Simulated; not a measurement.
# The potential across 2 monolayers of Ag on Pt(111)

A slab of 2 monolayers of Ag on Pt(111) between vacuum on both sides (PBE, 12 × 12 k-points in the plane). The curve is the electrostatic potential energy of an electron, averaged over planes parallel to the surface; zero is the Fermi level.

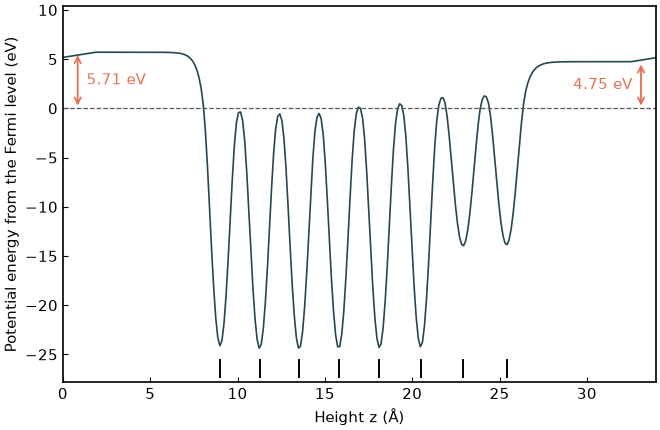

Away from the slab the potential is flat, and its height above the Fermi level is the work function: 4.75 eV on the upper face and 5.71 eV on the lower one. The difference of 0.96 eV is the step that the slab's dipole makes between its two sides. The kink at the cell's edge is the counter-step of the dipole correction. The ticks at the foot mark the eight atomic layers, 16.4 Å from the first to the last. Near the atoms the curve depends on how their cores are smoothed; only its flat parts count here.

Values given without a source come from calculations.

Measured cost: 42 s on 2 threads of Arm Neoverse V2, shared host (SCF, PBE, AgPt3, 8 atoms, k-mesh 12×12×1, cutoff 600 eV).
